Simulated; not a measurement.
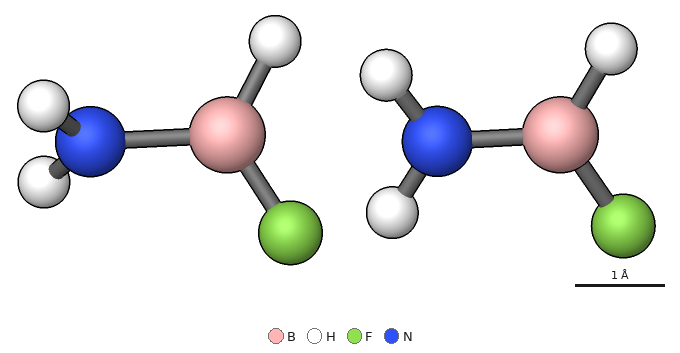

Two geometries of BNH$_{3}$F, drawn at one scale. One is the start of a relaxation, the other its converged end. Style: ball-and-stick. Shown at a tilt.

The calculation used RKS PBE0-D4/6-31G* in the program. (no spin polarisation; force threshold 0.02 eV/Å; at most 40 steps)

**Which one is relaxed?**

The right one is the relaxed one. The run prepares the start of a later molecular dynamics calculation, from a guessed geometry. An H atom moves most after the best rigid fit: 0.60 Å. Largest moves by element: H 0.60 Å, F 0.46 Å, B 0.08 Å, N 0.08 Å. Some distances before and after: B–N 1.550 → 1.394 Å, H–N 1.060 → 1.007 Å, B–F 1.320 → 1.339 Å, B–H 1.190 → 1.199 Å. Bond angles that change, for instance: H–N–H 120.0° → 114.5°, B–N–H 120.0° → 122.6°. Among other motions, groups turn about B–N by about 65°. After 6 geometry steps the energy has fallen by 1.228 eV. Largest force component: 3.2 eV/Å at the start, 0.0051 eV/Å at the end. The run took 7.6 s on 1 thread of Intel(R) Xeon(R) Platinum 8488C (Sapphire Rapids) (shared host), peak memory 0.14 GiB.
